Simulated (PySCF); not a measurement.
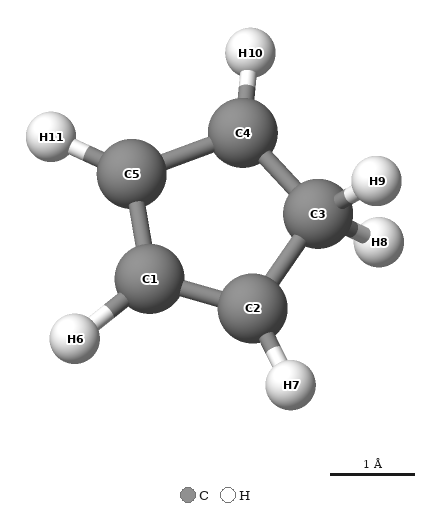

Starting structure of C5H6. A ball-and-stick model, seen at a tilt.

The start comes from MMFF94s. Its atoms were then displaced at random by about 0.03 Å.

Method: PBE0-D3(BJ)/def2-SVP geometry optimisation, gas phase (PySCF 2.14.0, density-fitted response routines).

```xyz
11

C    -0.9791    0.6592   -0.1853
C     0.2176    1.1336   -0.1556
C     1.0760   -0.0327    0.0754
C     0.2525   -1.1492    0.1731
C    -1.0994   -0.7076   -0.0238
H    -1.9189    1.3717   -0.3711
H     0.6015    2.1590   -0.2696
H     1.7328    0.1066    1.0246
H     1.8324   -0.1540   -0.6675
H     0.4099   -2.1947    0.3887
H    -2.0272   -1.2774    0.0420
```

Predict the outcome.

Answer. Over 9 geometry steps the energy falls by 23.1 kcal/mol. The atom that moves furthest after the best rigid fit is C1 (0.10 Å). Largest moves by element: C 0.10 Å, H 0.05 Å. Some distances before and after: C3–C4 1.391 → 1.496 Å, C1–H6 1.194 → 1.092 Å, C4–C5 1.436 → 1.350 Å, C1–C5 1.382 → 1.464 Å. Among the angles between lasting bonds that change: C3–C4–H10 134.9° → 124.2°, C5–C4–H10 117.6° → 126.8°, C2–C1–C5 116.3° → 109.2°.

Step by step:

```tsv
step	E − E(0), kcal/mol
0	0.00
1	-16.20
2	-19.64
3	-13.77
4	-22.02
5	-22.97
6	-23.12
7	-23.12
8	-23.13
9	-23.13
```

Final geometry:

```xyz
11

C    -1.0453    0.7363   -0.2017
C     0.2392    1.1506   -0.1540
C     1.1220   -0.0292    0.1017
C     0.1636   -1.1738    0.1930
C    -1.0924   -0.7103    0.0150
H    -1.9192    1.3675   -0.3732
H     0.6007    2.1719   -0.2797
H     1.7118    0.0899    1.0303
H     1.8660   -0.1735   -0.7044
H     0.4580   -2.2078    0.3767
H    -2.0063   -1.3071    0.0271
```

After the run, drawn alike:

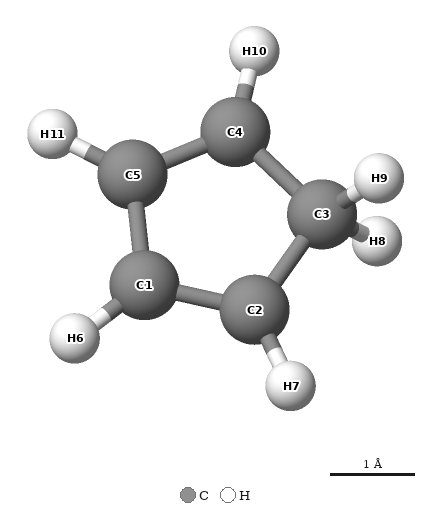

Time and hardware: the PBE0-D3(BJ)/def2-SVP geometry optimisation behind this (11 atoms in its input) needed 31 s (wall time) on one thread of Arm Neoverse V1, with a peak memory of 0.4 GiB. The host was shared with other jobs.
